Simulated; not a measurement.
# Bismuthene, 3 layers from above and from the side

Bismuthene, 3 layers; a = 4.340 Å in the plane. The atoms were relaxed with PBE with D3(BJ) dispersion.

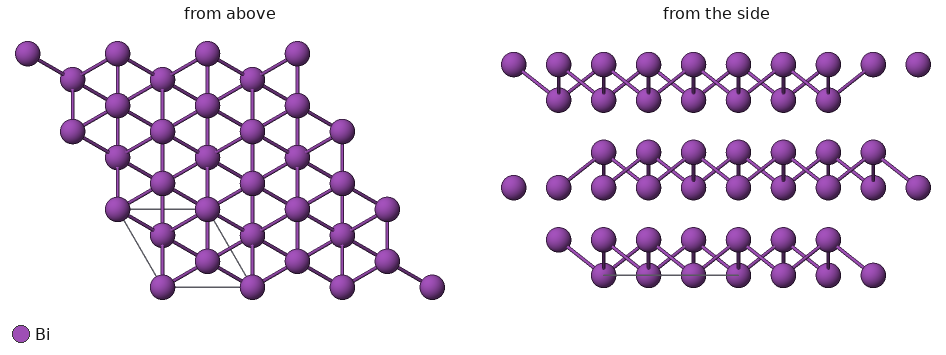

Three layers lie on one another. The gap between them, from the highest nuclei of one to the lowest of the next, measures 2.52 Å, and no bonds cross it. The closest atoms on its two sides are 3.55 Å apart. Each Bi has three Bi neighbours, 3.03–3.04 Å away.

The run (relaxation of atoms, PBE-D3(BJ), Bi, 6 atoms, k-mesh 12×12×1, cutoff 420 eV) took 76 s on 4 threads of Arm Neoverse V2, shared host.
